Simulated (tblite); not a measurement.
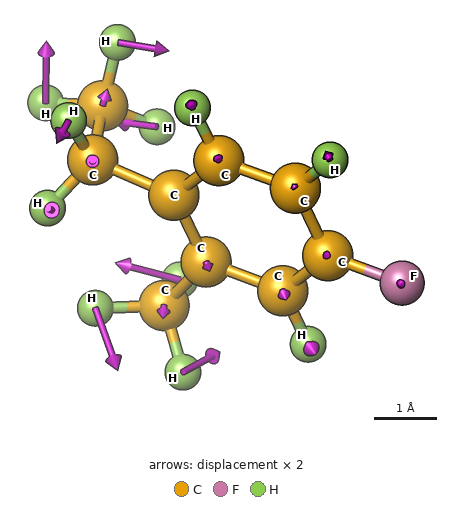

This is a relaxation of C9H11F. The starting structure is drawn; purple arrows show the displacements, 2 times their true length. The two geometries are superimposed by the best rigid fit.

A ball-and-stick model, seen from a free direction.

The calculation used tblite 0.8.0, GFN2-xTB geometry optimisation, gas phase. 

### What happened in the run?

An H atom moves most after the best rigid fit: 0.61 Å. Largest moves by element: H 0.61 Å, C 0.16 Å, F 0.07 Å. Near-neighbour distances that change, for instance: C–H 1.125 → 1.087 Å, C–C 1.471 → 1.504 Å, C–C 1.377 → 1.398 Å, C–C 1.398 → 1.381 Å. Among the angles between lasting bonds that change: H–C–H 114.6° → 108.5°, H–C–H 102.7° → 108.2°, C–C–H 104.8° → 110.3°. Groups turn about C–C by about 35°, C–C by about 30°. The energy falls by 37.3 kJ/mol in 117 geometry steps.

Run time: the GFN2-xTB geometry optimisation behind this (21 atoms in its input) needed 1.4 s (wall time) on one thread of Arm Neoverse N1, with a peak memory of 0.18 GiB. The host was shared, so the time is rough.
